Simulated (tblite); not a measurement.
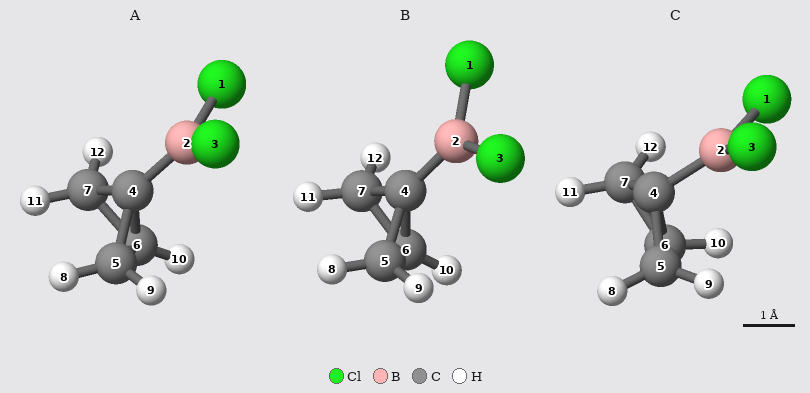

3 geometries from one relaxation of C4H5BCl2, in shuffled order. Style: ball-and-stick. Shown from a free direction.

The calculation used GFN2-xTB geometry optimisation, gas phase in tblite. 

Question: Put them in the order of the run, from the start to the converged end.

Answer: C, A, B. They are steps 0, 20, 56, at +1.817 eV, +0.080 eV relative to the last. The atom that moves furthest after the best rigid fit is Cl1 (1.02 Å). Largest moves by element: Cl 1.02 Å, H 0.57 Å, C 0.46 Å, B 0.21 Å. Near-neighbour distances that change, for instance: Cl1–B2 1.860 → 1.731 Å, B2–Cl3 1.852 → 1.732 Å, B2–C4 1.613 → 1.512 Å, C6–H10 1.120 → 1.070 Å. Among the angles between lasting bonds that change: B2–C4–C6 112.5° → 136.7°, B2–C4–C5 112.8° → 132.6°, C4–C6–H10 110.9° → 129.2°. After 56 geometry steps the energy has fallen by 1.817 eV.

Time and hardware: the GFN2-xTB geometry optimisation behind this (12 atoms in its input) needed 0.38 s (wall time) on one thread of Arm Neoverse V1, with a peak memory of 0.18 GiB. The host was shared with other jobs, which can slow a run.
